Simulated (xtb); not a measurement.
Energy and gradient calculation of C₂H₁₀GaNS

System: C₂H₁₀GaNS, multiplicity 3, SMILES CS[CH2][GaH2-][NH3+].
Method: GFN0-xTB (xtb 6.7.1).

The geometry is that of the parent species in another charge or spin state. The geometry comes from this level: GFN2-xTB.

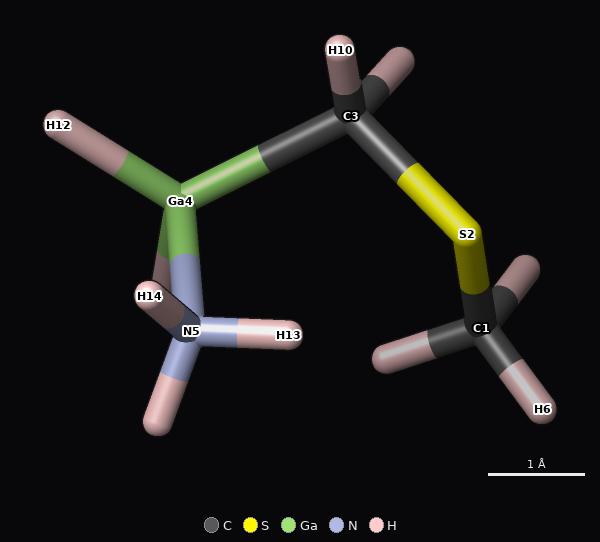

*The structure (stick view, seen at a tilt; atoms are numbered from 1 in the order of the input). Sticks mark near contacts.*

Bond lengths as drawn: C–Ga 2.04 Å, C–H 1.09 to 1.10 Å, C–S 1.81 to 1.84 Å, Ga–H 1.54 to 1.55 Å, Ga–N 2.12 Å and H–N 1.02 to 1.04 Å.

Input file (geom.xyz):
```
15

C     -1.11813     0.10759     1.80563
S      0.33811     1.08044     1.33561
C      1.35425    -0.27683     0.62929
Ga     0.47238    -1.04044    -1.04601
N     -0.25386     0.83839    -1.72288
H     -1.87300     0.79989     2.16495
H     -1.47798    -0.44268     0.93473
H     -0.83607    -0.58224     2.59686
H      1.58506    -0.94650     1.46459
H      2.30010     0.21348     0.36185
H     -0.84489    -1.85406    -0.97072
H      1.40541    -1.45415    -2.20465
H     -0.28902     1.38312    -0.84294
H      0.40883     1.30358    -2.34228
H     -1.17117     0.87042    -2.16405
```

Machine: 1 thread of Intel Xeon @ 2.50GHz (Skylake/Cascade Lake), 192 GiB of memory available, shared host.

Command:
```bash
xtb geom.xyz --grad --uhf 2 --json --gfn 0 > run.log 2> xtb.err
```

The program's output:
```
* xtb version 6.7.1
   ID    Z sym.   atoms
    1    6 C      1, 3
    2   16 S      2
    3   31 Ga     4
    4    7 N      5
    5    1 H      6-15

           -------------------------------------------------
          |                Calculation Setup                |
           -------------------------------------------------

          program call               : xtb geom.xyz --grad --uhf 2 --json --gfn 0
          coordinate file            : geom.xyz
          omp threads                :                     1

           -------------------------------------------------
          |                 G F N 0 - x T B                 |
           -------------------------------------------------

      * Hamiltonian:
        H0-scaling (s, p, d)           2.000000    2.486800    2.270000
        zeta-weighting                 1.000000
      * Dispersion:
        s8                             2.850000
        a1                             0.800000
        a2                             4.600000
        s9                             0.000000
      * Repulsion:
        kExp                           1.500000
        rExp                           1.000000
      * Coulomb:
        alpha                          0.000000
        third order                    atomic
        anisotropic                    false
      * Polar bond correction:
        rad-shift                      0.053700
        strength                      -0.012900
        en-exp                         3.484700
        en-scale                       0.509700

          ...................................................
          :                      SETUP                      :
          :.................................................:
          :  # basis functions                  52          :
          :  # atomic orbitals                  50          :
          :  # shells                           32          :
          :  # electrons                        32          :
          :  electronic temp.          300.0000000     K    :
          :  accuracy                    1.0000000          :
          :  -> integral cutoff          0.2500000E+02      :
          :  -> integral neglect         0.1000000E-07      :
          ...................................................
  Checking positiv definite overlap ...  done.

         #    Occupation            Energy/Eh            Energy/eV
      -------------------------------------------------------------
         1        2.0000           -0.7484798             -20.3672
       ...           ...                  ...                  ...
        11        2.0000           -0.4871900             -13.2571
        12        2.0000           -0.4782422             -13.0136
        13        2.0000           -0.4760672             -12.9544
        14        2.0000           -0.4693128             -12.7707
        15        2.0000           -0.4382103             -11.9243
        16        1.0000           -0.3831101             -10.4250
        17        1.0000           -0.2321198              -6.3163 (HOMO)
        18        0.0000           -0.2067247              -5.6253 (LUMO)
        19                         -0.1809095              -4.9228
        20                         -0.1504811              -4.0948
        21                         -0.1363172              -3.7094
        22                         -0.1334542              -3.6315
       ...                                ...                  ...
        50                          1.6582348              45.1229
      -------------------------------------------------------------
                  HL-Gap            0.0253951 Eh            0.6910 eV
             Fermi-level            0.0000000 Eh            0.0000 eV

 EHT (total)                   0 d,  0 h,  0 min,  0.006 sec
 EHT setup                      ...        0 min,  0.000 sec (  2.518%)
 Coordination number            ...        0 min,  0.000 sec (  1.128%)
 EEQ model density              ...        0 min,  0.000 sec (  1.140%)
 D4 Dispersion                  ...        0 min,  0.000 sec (  3.477%)
 Integral evaluation            ...        0 min,  0.002 sec ( 31.376%)
 Cholesky factorization         ...        0 min,  0.000 sec (  1.080%)
 Zeroth order Hamiltonian       ...        0 min,  0.001 sec (  9.863%)
 Gradient calculation           ...        0 min,  0.003 sec ( 46.074%)

         :::::::::::::::::::::::::::::::::::::::::::::::::::::
         ::                     SUMMARY                     ::
         :::::::::::::::::::::::::::::::::::::::::::::::::::::
         :: total energy             -17.073013422549 Eh    ::
         :: gradient norm              0.084194505051 Eh/a0 ::
         :: HOMO-LUMO gap              0.691034976938 eV    ::
         ::.................................................::
         :: H0 energy                -17.142730472268 Eh    ::
         :: repulsion energy           0.173354690591 Eh    ::
         :: electrostat energy        -0.098935920196 Eh    ::
         :: -> Gsolv                   0.000000000000 Eh    ::
         ::    -> Gsasa                0.000000000000 Eh    ::
         ::    -> Gshift               0.000000000000 Eh    ::
         :: dispersion energy         -0.004701720677 Eh    ::
         :: short-range corr.         -0.000000000000 Eh    ::
         :: add. restraining           0.000000000000 Eh    ::
         :: total charge               0.000000000000 e     ::
         :::::::::::::::::::::::::::::::::::::::::::::::::::::

           -------------------------------------------------
          |                Property Printout                |
           -------------------------------------------------

    * Orbital Energies and Occupations

         #    Occupation            Energy/Eh            Energy/eV
      -------------------------------------------------------------
         1        2.0000           -0.7484798             -20.3672
       ...           ...                  ...                  ...
         5        2.0000           -0.5637538             -15.3405
         6        2.0000           -0.5620433             -15.2940
         7        2.0000           -0.5387762             -14.6608
         8        2.0000           -0.5355766             -14.5738
         9        2.0000           -0.5271232             -14.3438
        10        2.0000           -0.5200642             -14.1517
        11        2.0000           -0.4871900             -13.2571
        12        2.0000           -0.4782422             -13.0136
        13        2.0000           -0.4760672             -12.9544
        14        2.0000           -0.4693128             -12.7707
        15        2.0000           -0.4382103             -11.9243
        16        1.0000           -0.3831101             -10.4250
        17        1.0000           -0.2321198              -6.3163 (HOMO)
        18        0.0000           -0.2067247              -5.6253 (LUMO)
        19                         -0.1809095              -4.9228
        20                         -0.1504811              -4.0948
        21                         -0.1363172              -3.7094
        22                         -0.1334542              -3.6315
        23                         -0.1246319              -3.3914
        24                         -0.1165421              -3.1713
        25                         -0.1115749              -3.0361
        26                         -0.1011224              -2.7517
        27                         -0.0892698              -2.4292
        28                         -0.0876676              -2.3856
       ...                                ...                  ...
        50                          1.6582348              45.1229
      -------------------------------------------------------------
                  HL-Gap            0.0253951 Eh            0.6910 eV
             Fermi-level            0.0000000 Eh            0.0000 eV

     #   Z          covCN         q      C6AA      α(0)
     1   6 C        3.744    -0.382    32.215     8.193
     2  16 S        2.030    -0.008   138.839    19.867
     3   6 C        3.667    -0.276    29.508     7.877
     4  31 Ga       3.497     0.546   239.325    33.878
     5   7 N        3.319    -1.273    66.882    12.245
     6   1 H        0.925     0.113     1.675     2.024
     7   1 H        0.924     0.112     1.679     2.027
     8   1 H        0.925     0.110     1.698     2.038
     9   1 H        0.924     0.071     2.076     2.253
    10   1 H        0.924     0.076     2.020     2.223
    11   1 H        0.906    -0.050     4.091     3.164
    12   1 H        0.907    -0.052     4.146     3.186
    13   1 H        0.860     0.347     0.589     1.203
    14   1 H        0.860     0.331     0.627     1.240
    15   1 H        0.860     0.335     0.617     1.231

 Mol. C6AA /au·bohr⁶  :       3497.759644
 Mol. C8AA /au·bohr⁸  :     149121.137392
 Mol. α(0) /au        :        102.647651

Wiberg/Mayer (AO) data.
largest (>0.10) Wiberg bond orders for each atom

 ---------------------------------------------------------------------------
     #   Z sym  total        # sym  WBO       # sym  WBO       # sym  WBO
 ---------------------------------------------------------------------------
     1   6 C    3.970 --     2 S    0.980     6 H    0.979     8 H    0.962
                             7 H    0.935
     2  16 S    2.538 --     3 C    1.194     1 C    0.980
     3   6 C    3.789 --     2 S    1.194    10 H    0.957     9 H    0.944
                             4 Ga   0.567
     4  31 Ga   2.806 --    11 H    0.828    12 H    0.826     3 C    0.567
                             5 N    0.366
     5   7 N    3.290 --    14 H    0.965    15 H    0.965    13 H    0.934
                             4 Ga   0.366
     6   1 H    1.047 --     1 C    0.979
     7   1 H    0.994 --     1 C    0.935
     8   1 H    0.990 --     1 C    0.962
     9   1 H    1.011 --     3 C    0.944
    10   1 H    1.069 --     3 C    0.957
    11   1 H    0.866 --     4 Ga   0.828
    12   1 H    0.866 --     4 Ga   0.826
    13   1 H    0.997 --     5 N    0.934
    14   1 H    0.972 --     5 N    0.965
    15   1 H    0.972 --     5 N    0.965
 ---------------------------------------------------------------------------

Topologies differ in total number of bonds
Writing topology from bond orders to xtbtopo.mol

 dipole moment from electron density (au)
     X       Y       Z
  -0.7499   1.2574  -0.7601  total (Debye):    4.193

           -------------------------------------------------
          | TOTAL ENERGY              -17.073013422549 Eh   |
          | GRADIENT NORM               0.084194505051 Eh/α |
          | HOMO-LUMO GAP               0.691034976938 eV   |
           -------------------------------------------------

------------------------------------------------------------------------
------------------------------------------------------------------------
 total:
 *  cpu-time:     0 d,  0 h,  0 min,  0.025 sec
 * ratio c/w:     1.000 speedup
 SCF:
 *  cpu-time:     0 d,  0 h,  0 min,  0.006 sec
 * ratio c/w:     1.000 speedup
```

Standard error:
```
normal termination of xtb
```

Key numbers:

```tsv
quantity	value
outcome	converged
electrons treated	32
total energy	−17.073013 hartree
dispersion energy	−0.004702 hartree
basis functions	52
largest force	3.681 eV/Å
dipole moment	4.19 D
peak memory	0.071 GiB
```
